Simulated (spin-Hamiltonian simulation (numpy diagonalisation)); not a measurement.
# Cr⁵⁺: resonance fields against angle

Each point is a computed resonance of Cr⁵⁺ at 94 GHz for one direction of the field in the zx plane. Spin S = 1/2; g = 1.9355, 1.9528 and 1.9306 along x, y and z. Nuclei are left out.

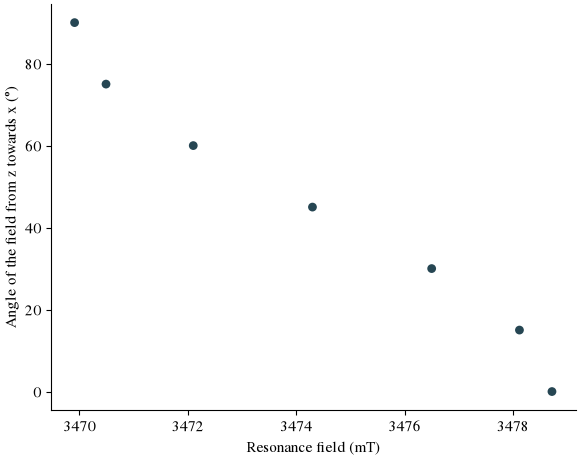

A spin 1/2 has one line at each angle. It sits at 3478.7 mT with the field along z and at 3469.9 mT along x, which gives g = 1.931 and 1.936 by hν = g μ_B B. In between g follows g² = gz² cos²θ + gx² sin²θ.
